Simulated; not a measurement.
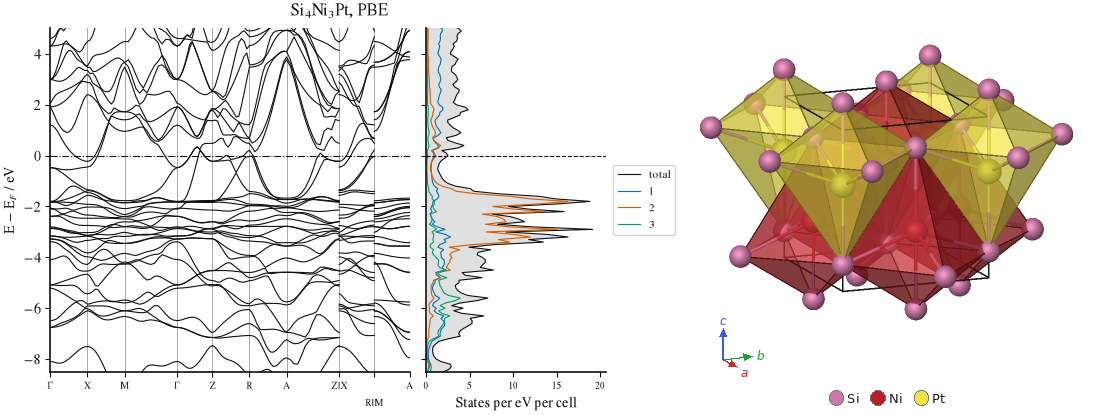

Band structure and density of states, beside the structure. Energies are counted from the Fermi level. The partial curves are projected on Löwdin-orthogonalised atomic shells.

System: Si$_{4}$Ni$_{3}$Pt, space group P4mm, 8 atoms in the cell; a = 4.58 Å, b = 4.58 Å, c = 4.82 Å, α = 90.00°, β = 90.00°, γ = 90.00°.

DFT PBE, scalar-relativistic, plane waves, PAW, no spin polarisation, 8×8×8 k mesh, 420 eV cutoff.

The numbered curves are projections. Which is which? The candidates: Ni 3d, Pt 5d, Si 3p.

Answer. 1 is Si 3p; 2 is Ni 3d; 3 is Pt 5d.

Metal, semiconductor or insulator?

Answer. A metal: 4 bands cross the Fermi level along this path.

The run has no spin polarisation, so a magnetic state may lie lower. The structure is an invented one, so it need not be a known or stable phase. Spin-orbit coupling is left out, which matters for Pt.

Cost: the PBE single point behind this (8 atoms in its input) needed 84 s on 4 threads of Intel Xeon at 2.7 GHz, with a peak memory of 0.95 GiB. The host was shared with other jobs. The program was a development build.
